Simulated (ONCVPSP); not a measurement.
# Pseudopotential generation for Es

System: einsteinium (Es, Z = 99), core [Xe] 4f14, reference valence 5d10 5f11 6s2 6p6 7s1 (an ion of charge +1), valence charge 31.
Method: ONCV potential, PBE, scalar-relativistic, made with ONCVPSP 4.0.1.

### Input
```
# ATOM AND REFERENCE CONFIGURATION
# atsym  z   nc   nv     iexc    psfile
  Es 99.00   12    5        4      upf
#
#   n    l    f
    1    0    2.00
    2    0    2.00
    2    1    6.00
    3    0    2.00
    3    1    6.00
    3    2   10.00
    4    0    2.00
    4    1    6.00
    4    2   10.00
    4    3   14.00
    5    0    2.00
    5    1    6.00
    5    2   10.00
    5    3   11.00
    6    0    2.00
    6    1    6.00
    7    0    1.00
#
# PSEUDOPOTENTIAL AND OPTIMIZATION
# lmax
    3
#
#   l,   rc,      ep,       ncon, nbas, qcut
    0    1.80    0.00    4    8    8.20
    1    2.70    0.00    3    7    5.50
    2    1.15    0.00    5    9   13.80
    3    1.20    0.00    3    8   13.50
#
# LOCAL POTENTIAL
# lloc, lpopt,  rc(5),   dvloc0
    4    5    0.90    0.00
#
# VANDERBILT-KLEINMAN-BYLANDER PROJECTORs
# l, nproj, debl
    0    2    3.90
    1    3    3.80
    2    2    3.60
    3    2    1.60
#
# MODEL CORE CHARGE
# icmod, fcfact, rcfact
    4    0.50    0.00
#
# LOG DERIVATIVE ANALYSIS
# epsh1, epsh2, depsh
   -7.00    5.00    0.04
#
# OUTPUT GRID
# rlmax, drl
    6.00    0.01
#
# TEST CONFIGURATIONS
# ncnf
    4
# nvcnf
#   n    l    f
    5
    5    2   10.00
    5    3   11.00
    6    0    2.00
    6    1    6.00
    7    0    2.00
#
    5
    5    2   10.00
    5    3   11.00
    6    0    2.00
    6    1    6.00
    7    0    0.00
#
    5
    5    2   10.00
    5    3   10.00
    6    0    2.00
    6    1    6.00
    7    0    0.00
#
    6
    5    2   10.00
    5    3   11.00
    6    0    2.00
    6    1    6.00
    7    0    0.00
    7    1    1.00
#
```

Hardware: 1 CPU thread, shared host.

Command:
```bash
oncvpsp.x < Es.dat > Es.out
```

### Log (extracts)
```
ONCVPSP  (Optimized Norm-Conservinng Vanderbilt PSeudopotential)
scalar-relativistic version 4.0.1

#   n    l    f        energy (Ha)
    1    0    2.00    -5.1222212E+03
    2    0    2.00    -9.8583798E+02
    2    1    6.00    -7.9406277E+02
    3    0    2.00    -2.5475119E+02
    3    1    6.00    -2.0248006E+02
    3    2   10.00    -1.6260808E+02
    4    0    2.00    -6.7751911E+01
    4    1    6.00    -5.0756060E+01
    4    2   10.00    -3.5568609E+01
    4    3   14.00    -2.0110928E+01
    5    0    2.00    -1.5667987E+01
    5    1    6.00    -1.0246130E+01
    5    2   10.00    -5.0781128E+00
    5    3   11.00    -4.1365368E-01
    6    0    2.00    -2.3864260E+00
    6    1    6.00    -1.1497159E+00
    7    0    1.00    -3.4764370E-01

Reference configufation results
  iterations    31
  all-electron total energy (Ha)   -3.38307789D+04

Begin loop to  construct optimized pseudo wave functions
and semi-local pseudopoentials for all angular momenta

Calculating optimized projector #   1

 for l=   0

    Fraction of norm inside rc  0.897977
    Optimizing pswf for qcut=   8.19 a_B^-1,  ecut=  33.54 Ha
    Residual kinetic energy error=  5.63D-08 Ha
 ERROR pspot:  first pseudo wave function has node,          program will stop
 ERROR pspot: try changing psp parameters for this l
```

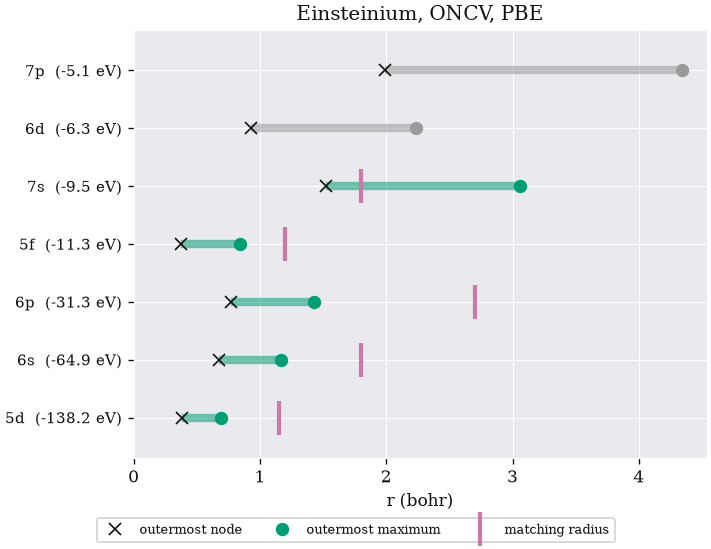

Figure 1. Outer shells of the all-electron reference atom: each bar runs from the outermost node (or the nucleus) to the outermost maximum of u(r); the tick is the radius chosen for the pseudo-wave. Shells without a tick have no pseudo-wave of their own. Levels, nodes and maxima are from ld1.x, scalar-relativistic.

- Radii against the shells: 5d: 1.15 bohr, outside the maximum; 6s: 1.80 bohr, outside the maximum; 6p: 2.70 bohr, outside the maximum; 5f: 1.20 bohr, outside the maximum; 7s: 1.80 bohr, between node and maximum.

### What the run reported

| quantity | value |
| --- | --- |
| outcome | ended with an error |

### Diagnosis

The generator stopped with the message “ERROR pspot: first pseudo wave function has node, program will stop”. In words: the optimised pseudo-wave of the first projector has a node, so the radial equation cannot be inverted for a potential. It was at work on the s channel when it stopped.

Timing: the ONCVPSP run behind this lasted 0.25 s of wall time on one thread (processor not recorded).
